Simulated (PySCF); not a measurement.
**C₄H₁₆N₂OSi₂: density, localisation and related maps**

```yaml
atoms:
  - { symbol: C, position_ang: [-2.7809, 0.7473, -0.3007] }
  - { symbol: C, position_ang: [-1.3160, 0.7982, 0.1340] }
  - { symbol: C, position_ang: [-1.1569, 1.6718, 1.3809] }
  - { symbol: N, position_ang: [-0.8258, -0.5441, 0.3510] }
  - { symbol: Si, position_ang: [0.7828, -1.0725, 0.0635] }
  - { symbol: C, position_ang: [2.1610, -0.5084, 1.2457] }
  - { symbol: N, position_ang: [0.6736, -2.7917, 0.1638] }
  - { symbol: O, position_ang: [1.1658, -0.5173, -1.4271] }
  - { symbol: Si, position_ang: [1.6995, 0.3147, -2.6962] }
  - { symbol: H, position_ang: [-3.3922, 0.3227, 0.4935] }
  - { symbol: H, position_ang: [-3.1469, 1.7459, -0.5253] }
  - { symbol: H, position_ang: [-2.8828, 0.1276, -1.1873] }
  - { symbol: H, position_ang: [-0.7162, 1.2215, -0.6768] }
  - { symbol: H, position_ang: [-0.1151, 1.6940, 1.6890] }
  - { symbol: H, position_ang: [-1.7502, 1.2671, 2.1988] }
  - { symbol: H, position_ang: [-1.4886, 2.6876, 1.1809] }
  - { symbol: H, position_ang: [-1.3383, -1.0154, 1.0806] }
  - { symbol: H, position_ang: [1.9517, -0.8095, 2.2669] }
  - { symbol: H, position_ang: [2.2743, 0.5716, 1.2329] }
  - { symbol: H, position_ang: [3.1199, -0.9349, 0.9682] }
  - { symbol: H, position_ang: [1.5313, -3.3167, 0.1727] }
  - { symbol: H, position_ang: [0.0018, -3.2530, -0.4277] }
  - { symbol: H, position_ang: [0.9921, 1.5971, -2.7485] }
  - { symbol: H, position_ang: [1.4063, -0.5125, -3.8664] }
  - { symbol: H, position_ang: [3.1390, 0.5329, -2.5319] }
```

Geometry: GFN2-xTB.

Level of theory: PBE0/pcSseg-1, SCF density, gas phase, non-relativistic (PySCF 2.14.0).

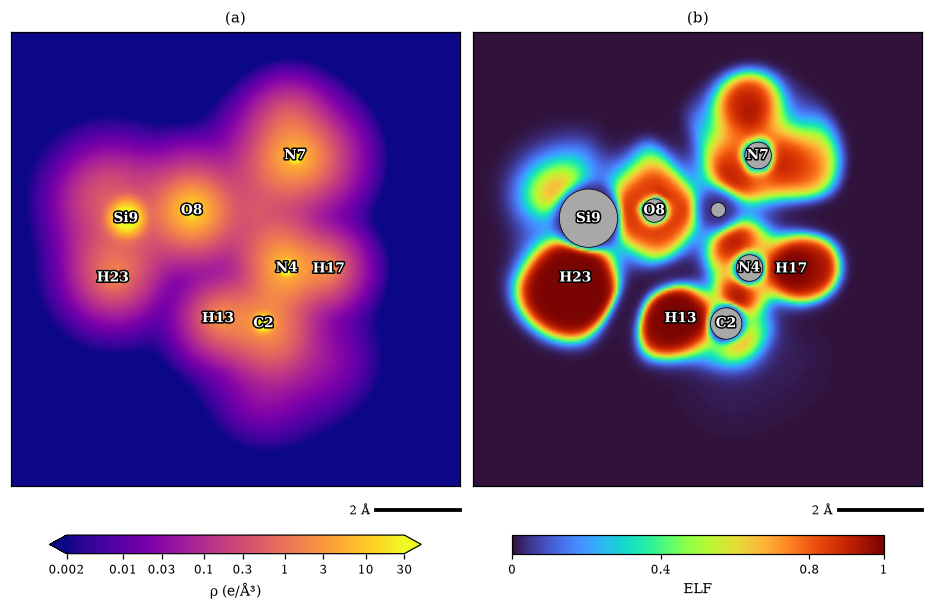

Figure 1. (a) electron density; (b) electron localisation function on the plane of atoms C2, N4 and H17. Grey discs cover the atomic cores in the ELF map.

**Interpret the plot.**

The section cuts through C, N, O, Si and H sites.
C–N (1.45 Å): ρ at the midpoint is about 1.9 e/Å³; the ELF peaks at about 0.90 between the atoms (a shared electron pair).
Si–O (1.61 Å): the density is about 1.2 e/Å³ at the midpoint; the ELF peaks at about 0.85 between the atoms; a polar covalent bond.
N–H (1.01 Å): ρ at the midpoint is about 2.8 e/Å³; the ELF climbs to about 1 towards the hydrogen, as it does in any bond to H: an ordinary covalent bond to hydrogen.
C–H (1.09 Å): ρ is about 2 e/Å³ halfway; the ELF climbs to about 1 towards the hydrogen: a covalent bond by its length.
The ELF also peaks beside O8 and N7, away from the bonds: lone-pair regions.

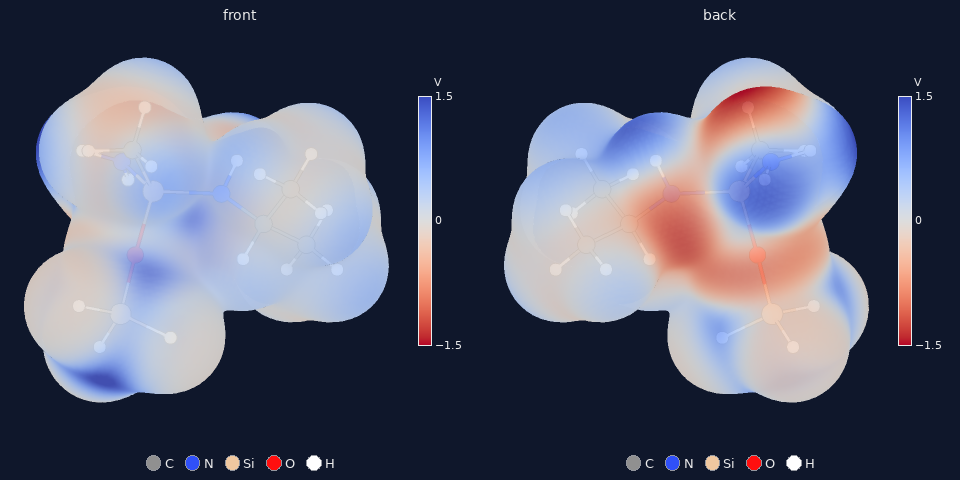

Figure 2. The electrostatic potential painted on the density surface at 0.002 e/bohr³, seen from the front and from behind; red is negative and blue positive.

**Which sites attract a positive test charge, and which a negative one?**

A positive charge is drawn to the negative regions and a negative charge to the positive ones. The most negative region (about −1.4 V) lies over N7, the most positive (about +1.4 V) over Si9 and H21. N7 is a likely acceptor of a hydrogen bond.

**How polar is the molecule by this calculation?**

Its dipole moment is 0.20 D.

The PBE0/pcSseg-1 NMR shielding run behind this (25 atoms in its input) needed 86 s on one thread of Arm Neoverse V1, with a peak memory of 1.2 GiB. The host was shared with other jobs.
